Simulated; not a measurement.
Run report: SnPb$_{3}$S$_{4}$, single-point calculation

- system: SnPb$_{3}$S$_{4}$ (Pm-3m, 8 atoms in the cell)
- method: DFT PBE, scalar-relativistic, plane waves, PAW, no spin polarisation

The structure was made by a generator, so it may or may not be a known phase. Figures and captions count atoms from 1; the log counts them from 0 in places.

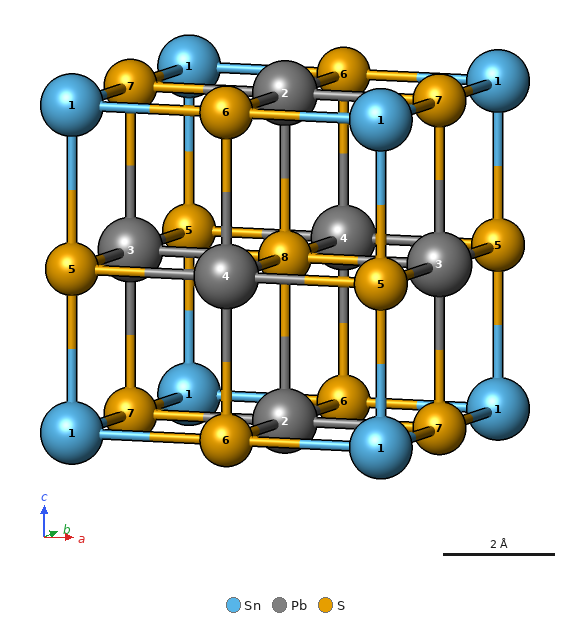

The structure as given in the input (ball-and-stick view of the cell of the calculation, seen slightly off an axis; atoms are numbered from 1 in the order of the input). Near neighbours in the crystal (not all of them lie inside the picture): Sn has 6 S at 3.00 Å; Pb has 6 S at 3.00 Å; S has 4 Pb at 3.00 Å and 2 Sn at 3.00 Å; S has 6 Pb at 3.00 Å.

## The input
```yaml
crystal:
  lattice:
    - [5.99516493, 0.0, 0.0]
    - [0.0, 5.99516493, 0.0]
    - [0.0, 0.0, 5.99516493]
  atoms:
    - { symbol: Sn, position: [0.0, 0.0, 0.0] }
    - { symbol: Pb, position: [0.5, 0.5, 0.0] }
    - { symbol: Pb, position: [0.0, 0.5, 0.5] }
    - { symbol: Pb, position: [0.5, 0.0, 0.5] }
    - { symbol: S, position: [0.0, 0.0, 0.5] }
    - { symbol: S, position: [0.5, 0.0, 0.0] }
    - { symbol: S, position: [0.0, 0.5, 0.0] }
    - { symbol: S, position: [0.5, 0.5, 0.5] }
basis:
  ecutwfc: 420
kpoints:
  mp_grid: { grid: [4, 4, 4] }
hamiltonian:
  xc: pbe
scf:
  occupations: { method: gaussian, width: 0.1 }
  lower_state_search: "off"
output:
  forces: true
  stress: true
  eigenvalues: true
```

Launch command:
```bash
dft run input.yaml --threads 1 --pin off --max-ram 2560MiB --backend cpu --events-out ev --progress --plain --runs-dir out
```

## Output
```
Engine: dft, x86_64-unknown-linux-gnu
Pseudopotentials: kind: paw
Pseudopotential: Sn, paw, valence charge 14, recommended cutoff 420 eV (normal), Sn.paw
Pseudopotential: Pb, paw, valence charge 14, recommended cutoff 420 eV (normal), Pb.paw
Pseudopotential: S, paw, valence charge 6, recommended cutoff 420 eV (normal), S.paw
Functional definition: PBE
  parameter kappa = 0.804
  parameter beta = 0.06672455060314922
  exchange = pbe_x(kappa = kappa, mu = beta*pi^2/3)
  correlation = pbe_c(beta = beta)
Crystal: 8 atoms, lattice volume = 215.478 Å³
Basis set: ecut = 420 eV, 4169 PW (Γ), exchange–correlation on 90×90×90 points (8 copies of the dense FFT grid, shifted against one another)
Bands: 48, of which v1, the nominal top of the filled ones, is band 40 counted from 1 (39 counted from 0)
Symmetry: 48 space group operations
Space group: Pm-3m (ITA 221), of the structure as read, at distance tolerance 6.0e-5 Å
k-points: 10 of 64
Non-local potential: Sn, projectors of the file, l = 0: 2, l = 1: 2, l = 2: 2, l = 3: 2
Non-local potential: Pb, projectors of the file, l = 0: 2, l = 1: 2, l = 2: 2, l = 3: 2
Non-local potential: S, projectors of the file, l = 0: 2, l = 1: 2, l = 2: 2
PAW form: soft (Blöchl's): semilocal exchange-correlation on the pseudo side does not see the compensation charge
PAW one-centre angular grid: Sn, 590 points (default); XC on 64 Gauss nodes
PAW one-centre angular grid: Pb, 590 points (default); XC on 64 Gauss nodes
PAW one-centre angular grid: S, 110 points (default); XC on 64 Gauss nodes
Initial density: superposition of atomic densities (neutral atoms: chi_scale 0, normalization atom), corrected by the library's trained network
Initial wavefunctions: pseudopotential atomic-orbital guess
Functional: x = pbe(κ = 0.804, μ = 0.2195149727645171), c = pbe(β = 0.06672455060314922)
SCF iter   1: F=—  HF=-45355.701964 eV  |F-HF|=—  |Δ(HF+E_count)|=         —  Δρ=1.06e-3  dr2=3.74e-3  ethr=1.77e-3  ⟨swp⟩=7.2  Hψ=2075  notcnv=0
preconditioner: auto → Resta (q_TF=auto, 2.313 Å⁻¹)  ε∞=3.4  [insulator: Δε(μ)=0.449 eV  Ē_g=14.518 eV  σ=0.100 eV  W_gap=0.69  n_scr=32 (ndim 8)  ℏωp=22.6 eV  f_vac=0.001  D(μ)=0.53/eV (n_scr^D=0)  ε∞_Penn≈3.4]
SCF iter   2: F=—  HF=-45355.699885 eV  |F-HF|=—  |Δ(HF+E_count)|=   2.08e-3  Δρ=5.32e-4  dr2=5.16e-4  ethr=4.68e-6  ⟨swp⟩=2.0  Hψ=963  notcnv=0
SCF iter   3: F=—  HF=-45355.700025 eV  |F-HF|=—  |Δ(HF+E_count)|=   1.40e-4  Δρ=1.84e-4  dr2=5.45e-5  ethr=6.45e-7  ⟨swp⟩=2.0  Hψ=847  notcnv=0
SCF iter   4: F=—  HF=-45355.699985 eV  |F-HF|=—  |Δ(HF+E_count)|=   3.93e-5  Δρ=4.42e-5  dr2=4.92e-6  ethr=6.81e-8  ⟨swp⟩=2.0  Hψ=821  notcnv=0
SCF iter   5: F=—  HF=-45355.699988 eV  |F-HF|=—  |Δ(HF+E_count)|=   3.04e-6  Δρ=1.26e-5  dr2=3.84e-7  ethr=6.15e-9  ⟨swp⟩=2.0  Hψ=589  notcnv=0
SCF iter   6: F=-45355.699989 eV  HF=-45355.699989 eV  |F-HF|=7.04e-9  |Δ(HF+E_count)|=   5.60e-7  Δρ=2.83e-6  dr2=1.98e-8  ethr=1.25e-10  ⟨swp⟩=9.9  Hψ=2166  notcnv=0
SCF 1 converged in 6 iterations: F = -45355.699989 eV  dr2 = 1.98e-8
  greatest PAW one-centre occupation: 0.992 electrons in one spin orbital (limit 2), on the Sn atom at site 0 (counted from 0), in its partial waves of l = 2
```

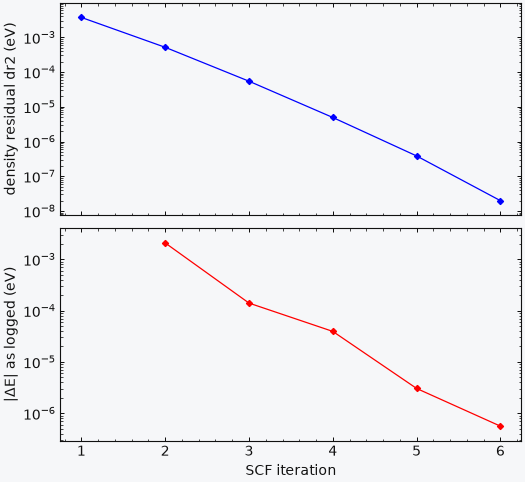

Convergence of the self-consistent field: density residual dr2 and size of the energy change against the SCF iteration. The residual falls at every step.

```
SCF converged after 6 iterations
Free energy (F): -45355.699989 eV
Harris-Foulkes:  -45355.699989 eV  (|F-HF|=7.04e-9)
Internal energy: -45355.697355 eV  (E = F + TS)
E sigma→0 (E₀):  -45355.698672 eV
Entropy (-TS):   -0.002634 eV (-0.329 meV/atom)
Fermi energy:    8.092813 eV
--- Per-component energies (eV) ---
  E_band       = -313.636686
  E_kinetic    = 1467.028108
  E_local      = -4866.344717  (includes V_loc(G=0)·N_el)
  E_nonlocal   = 1130.625209
  E_hartree    = 2078.044083
  E_xc         = -1434.255908
  E_vxc        = -842.934639  (∫ρ·V_xc dr)
  E_paw        = -37741.652294  (= ΣΔE_a)
  E_vpaw       = -1358.102634  (= ΣTr[D̂ρ^β])
  E_aug_tail   = 0.000153  (compensation charges beyond the density's cutoff)
  E_ewald      = -5989.141989
  E_smearing   = -0.002634  (= −TS)
  E_closure    = -0.000000  (closes the sum)
  Σ components = -45355.699989   (vs F -45355.699989, Δ=0.00e0)
--- Forces (eV/Å), atoms counted from 1 ---
  atom   1  Sn    -0.00000000     0.00000000     0.00000000
  atom   2  Pb     0.00000000    -0.00000000     0.00000000
  atom   3  Pb     0.00000000    -0.00000000     0.00000000
  atom   4  Pb     0.00000000    -0.00000000    -0.00000000
  atom   5  S      0.00000000     0.00000000     0.00000000
  atom   6  S     -0.00000000    -0.00000000     0.00000000
  atom   7  S     -0.00000000     0.00000000     0.00000000
  atom   8  S      0.00000000    -0.00000000     0.00000000
  max |Σ_I F_I| component: 9.51e-29 eV/Å
--- Stress (GPa, compression-positive) ---
       -0.510108      -0.000000       0.000000
        0.000000      -0.510108      -0.000000
        0.000000       0.000000      -0.510108
  P = ⅓ Tr σ = -0.5101 GPa (-5.101 kbar)
--- Band table (eV; the first three rows and the last of 10) ---
  k-point 0: bands = ["-13.7255", "-13.7255", "-13.7246", "-13.7246", "-13.7246", "-9.1472", "-9.0965", "-9.0965", "-9.0471", "-9.0471", "-9.0471", "-9.0110", "-9.0110", "-9.0110", "-9.0079", "-9.0079", "-8.9958", "-8.9805", "-8.9805", "-8.9805", "-5.5160", "-4.1123", "-4.1123", "-3.9854", "0.6001", "0.6001", "1.2560", "2.4098", "2.8140", "2.8140", "2.8140", "4.4934", "4.4934", "4.4934", "4.5040", "4.5040", "4.5040", "5.7193", "5.7193", "5.7193", "11.6254", "11.6254", "11.6254", "12.6354", "12.6354", "12.6354", "13.1027", "13.1027"]
  k-point 1: bands = ["-13.7255", "-13.7247", "-13.7247", "-13.7246", "-13.7245", "-9.1282", "-9.0888", "-9.0806", "-9.0462", "-9.0380", "-9.0380", "-9.0183", "-9.0119", "-9.0115", "-9.0115", "-9.0081", "-9.0028", "-8.9904", "-8.9904", "-8.9805", "-5.3529", "-4.3449", "-4.0944", "-4.0042", "0.2270", "0.3416", "0.8593", "1.8806", "3.0141", "3.0141", "4.0176", "4.1875", "4.1875", "4.6620", "4.6620", "5.4747", "5.5199", "5.5249", "5.5249", "6.4772", "10.6845", "11.5041", "11.6835", "11.8294", "11.8294", "11.8426", "12.0626", "12.4269"]
  k-point 2: bands = ["-13.7255", "-13.7247", "-13.7247", "-13.7246", "-13.7235", "-9.1103", "-9.0676", "-9.0598", "-9.0453", "-9.0412", "-9.0194", "-9.0194", "-9.0166", "-9.0137", "-9.0137", "-9.0128", "-9.0080", "-9.0080", "-9.0063", "-8.9805", "-4.9215", "-4.8751", "-4.0755", "-3.9918", "-0.0723", "0.2030", "0.5778", "1.4961", "3.5436", "3.5436", "3.5538", "3.5538", "5.0718", "5.0718", "5.0832", "5.0832", "6.0980", "6.2122", "6.7731", "6.8640", "9.7056", "9.9596", "10.1091", "10.1747", "12.2448", "12.2448", "12.3643", "12.3643"]
  k-point 9: bands = ["-13.7248", "-13.7248", "-13.7248", "-13.7225", "-13.7225", "-9.0483", "-9.0483", "-9.0483", "-9.0424", "-9.0424", "-9.0424", "-9.0303", "-9.0116", "-9.0116", "-9.0116", "-9.0064", "-9.0064", "-8.9907", "-8.9907", "-8.9907", "-4.4239", "-4.4239", "-4.4239", "-4.3967", "-0.9145", "-0.9145", "-0.9145", "0.2030", "5.9244", "5.9244", "6.0798", "6.0798", "6.0798", "6.0850", "6.0850", "6.0850", "7.6935", "7.6935", "7.6935", "8.1277", "8.1277", "8.1277", "8.1998", "8.3027", "9.5562", "9.5562", "9.5562", "9.7778"]
```

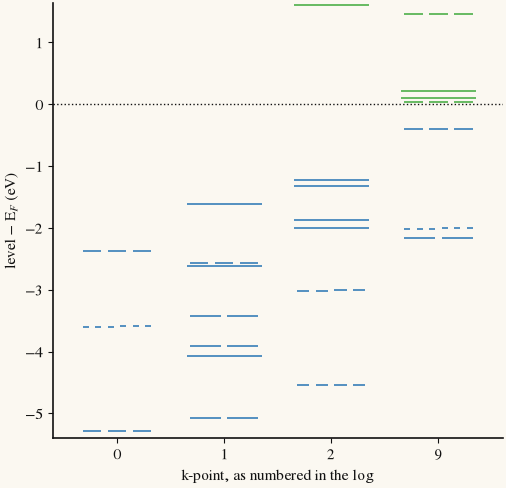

Kohn–Sham levels near the Fermi level (dotted) at the few k-points that the log prints; levels within 0.02 eV of each other stand side by side. The system is metallic on the full mesh.

## Results in brief

- outcome: converged
- space group (tolerance 0.01 Å): Pm-3m (221)
- electrons treated: 80
- free energy: −45355.7000 eV
- Fermi energy: 8.093 eV
- gap on the k-point mesh: none (metallic)
- pressure: −0.51 GPa
- largest force (length of the vector): under 0.001 eV/Å
- hardware: 1 thread of Intel Xeon @ 2.50GHz (Skylake/Cascade Lake), 189 GiB of memory available, shared host
- wall time: 15 s
- peak memory: 0.51 GiB

Spin–orbit coupling is left out, which matters for Pb.
